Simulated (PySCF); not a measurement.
# Atomic calculation, with input and output: Se⁻

Se⁻, configuration 1s2 2s2 2p6 3s2 3p6 3d10 4s2 4p5, multiplicity 2. Computed at this level: unrestricted wB97X, ANO-RCC-VTZP, spin-free X2C-1e, Gaussian nucleus (PySCF).

## Input file
```python
from pyscf import gto, scf, dft, mp, cc
import basis_set_exchange as bse
mol = gto.M(atom="Se 0 0 0", charge=-1, spin=1, symmetry="D2h",
            basis=gto.basis.parse(bse.get_basis("ANO-RCC-VTZP", elements=["Se"], fmt="nwchem")),
            nucmod="G")
mf = dft.UKS(mol, xc="WB97X").sfx2c1e()
mf.irrep_nelec = {'Ag': (6, 6), 'B1g': (1, 1), 'B2g': (1, 1), 'B3g': (1, 1), 'B1u': (3, 3), 'B2u': (3, 3), 'B3u': (3, 2)}
mf.kernel()
```

The script is an equivalent of what the driver set up; the driver started from orbitals of its own, so the log can be shorter than this script's would be, and it computed the properties (radii, ⟨L²⟩, response) afterwards. It held the occupations shell by shell, which the script's counts by irreducible representation don't always enforce.

## The program's output (extracts)
```
damping factor = 0
level_shift factor = 0
DIIS = <class 'pyscf.scf.diis.CDIIS'>
diis_start_cycle = 1
diis_space = 10
diis_damp = 0
SCF conv_tol = 1e-09
SCF conv_tol_grad = None
number electrons alpha = 18  beta = 17
XC functionals = WB97X
    J.-D. Chai and M. Head-Gordon.,  J. Chem. Phys. 128, 084106 (2008)
cycle= 1 E= -2429.95639878904  delta_E= -0.00891  |g|= 0.056  |ddm|= 0.0897
cycle= 2 E= -2429.95695555164  delta_E= -0.000557  |g|= 0.0273  |ddm|= 0.0282
cycle= 3 E= -2429.95710816462  delta_E= -0.000153  |g|= 0.00348  |ddm|= 0.0126
cycle= 4 E= -2429.95711646281  delta_E= -8.3e-06  |g|= 0.00107  |ddm|= 0.00422
cycle= 5 E= -2429.95711756714  delta_E= -1.1e-06  |g|= 0.000164  |ddm|= 0.00185
cycle= 6 E= -2429.95711765432  delta_E= -8.72e-08  |g|= 2.65e-05  |ddm|= 0.000727
cycle= 7 E= -2429.95711765617  delta_E= -1.86e-09  |g|= 2.87e-06  |ddm|= 0.000114
cycle= 8 E= -2429.95711765619  delta_E= -1.36e-11  |g|= 5.35e-07  |ddm|= 6.83e-06
converged SCF energy = -2429.95711765619  <S^2> = 0.75386662  2S+1 = 2.0038629
```

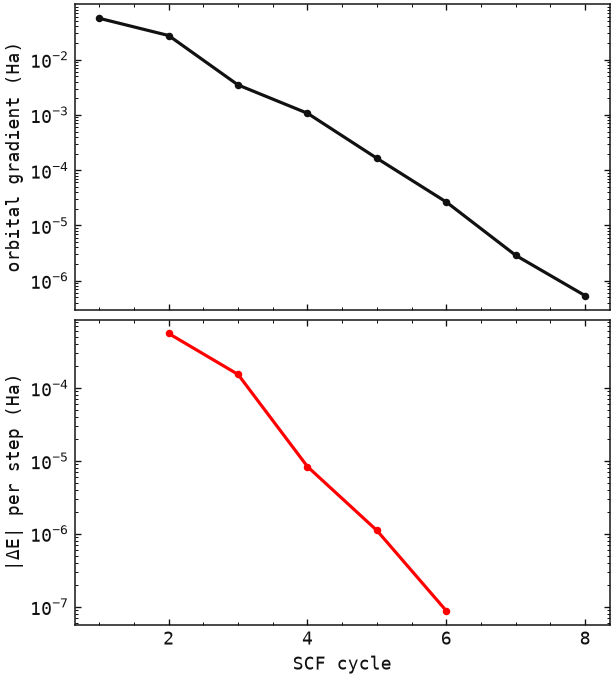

Convergence: orbital gradient and change of the energy from step to step (the smallest changes aren't drawn) against the SCF cycle. The residual falls at every step. It goes from 0.056 to 5.3×10⁻⁷ in 8 steps.

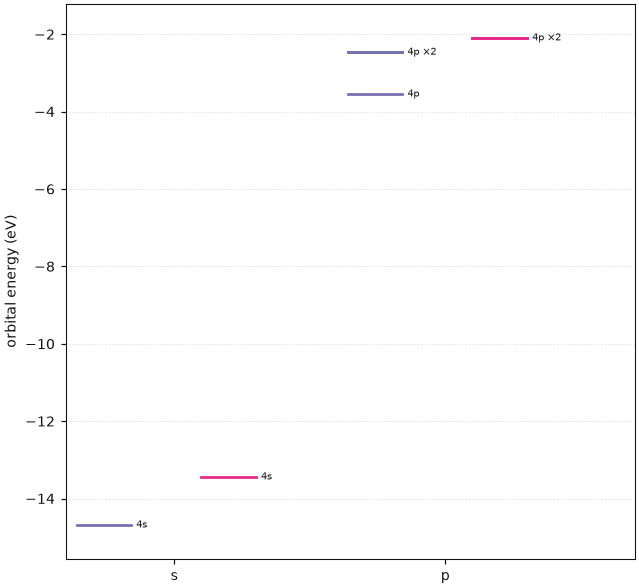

Orbital energies of the mean field, from the top down to −14.7 eV, by angular momentum, α spin at the left of each column and β at the right; ×n counts the orbitals under one label. The highest filled orbital is 4p β at −2.09 eV, the lowest empty one p β at 4.13 eV.

## Results in brief

- outcome: converged
- total energy: −2429.9571 hartree
- ⟨S²⟩: 0.754
- ⟨L²⟩: 2.03
- SCF iterations: 8
- hardware: 1 CPU thread, shared host
- CPU time: 2.9 s (integrals apart)
